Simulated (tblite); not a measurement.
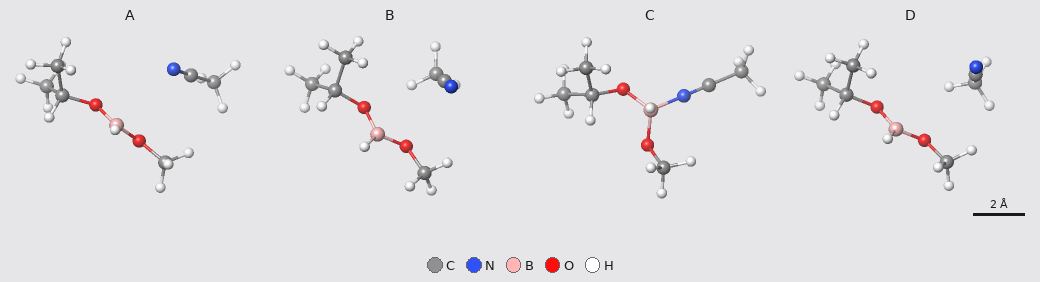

4 geometries from one relaxation of C6H14BNO2, in shuffled order. The picture is a ball-and-stick view, seen at a tilt.

These are results of GFN2-xTB geometry optimisation, gas phase in tblite, not measurements. 

**Put them in the order of the run, from the start to the converged end.**

C, A, D, B. They are steps 0, 67, 135, 235, at +1.263 eV, +0.429 eV, +0.119 eV relative to the last. The largest move after the best rigid fit is that of an H atom, 3.01 Å. Largest moves by element: H 3.01 Å, N 2.22 Å, C 1.82 Å, B 1.12 Å, O 0.76 Å. Some distances before and after: B–N 1.495 → 3.712 Å, B–O 1.488 → 1.348 Å, C–C 1.474 → 1.433 Å, C–H 1.131 → 1.100 Å. Bonds break: B–N (1.50 → 3.71 Å). Bond angles that change, for instance: O–B–H 109.9° → 122.0°, B–O–C 111.3° → 123.2°, B–O–C 112.2° → 123.4°. Groups turn about C–O by about 50°. After 235 geometry steps the energy has fallen by 1.263 eV. The run took 3.7 s on 1 thread of Arm Neoverse N1, on a shared host.
